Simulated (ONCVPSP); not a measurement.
ONCVPSP 4.0.1 input (lines: element, Z, core and valence counts, functional; n l f; lmax; l rc ep ncon nbas qcut; lloc lpopt rc5 dvloc0; l nproj debl; icmod fcfact rcfact), PBEsol, fully relativistic:

```
  Cm 96.00   13    6  -116133      upf
    1    0    2.00
    2    0    2.00
    2    1    6.00
    3    0    2.00
    3    1    6.00
    3    2   10.00
    4    0    2.00
    4    1    6.00
    4    2   10.00
    4    3   14.00
    5    0    2.00
    5    1    6.00
    5    2   10.00
    5    3    7.00
    6    0    2.00
    6    1    6.00
    6    2    1.00
    7    0    1.00
    7    1    1.00
    3
    0    2.30    0.00    4    8    5.80
    1    2.20    0.00    4    9    7.90
    2    3.75    0.00    5   10    3.80
    3    1.00    0.00    4    8   10.80
    4    1    0.80    3.00
    0    3    1.90
    1    2    1.20
    2    2    1.90
    3    1    1.80
    0    0.00    0.00
```

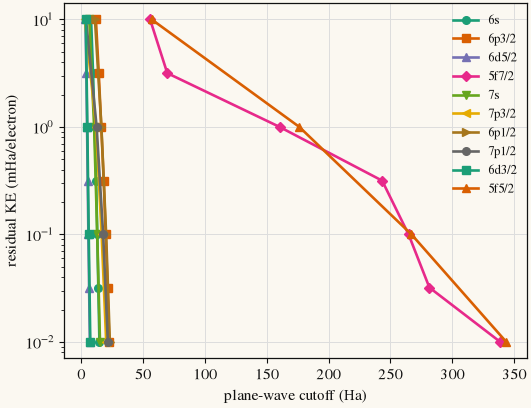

Residual kinetic energy of the pseudo-waves (the first of each channel, and further valence shells) beyond the plane-wave cutoff, as the generator prints it.

Question: Read the cutoffs for an error of 1 mHa per electron.

Answer: 5f5/2: 176 Ha; 5f7/2: 160 Ha; 6p1/2: 16 Ha; 6p3/2: 16 Ha; 7p1/2: 13 Ha; 7p3/2: 12 Ha; 6s: 11 Ha; 7s: 11 Ha; 6d3/2: 5.1 Ha; 6d5/2: 4.9 Ha.

Question: Which cutoffs does the potential need for its occupied states?

Answer: 176 Ha for 1 mHa and 267 Ha for 0.1 mHa per electron. The first is set by 5f5/2.

The potential isn't sound: its ghost test gives GHOST(-) flagged for s at -370.3 eV, p3/2 at -259.1 eV, p1/2 at -156.3 eV, d3/2 at -341.4 eV; GHOST(+) flagged for s at 267.2 eV, d5/2 at 46.3 eV.

Cost: the ONCVPSP run behind this needed 13 s of wall time on one thread (processor not recorded).
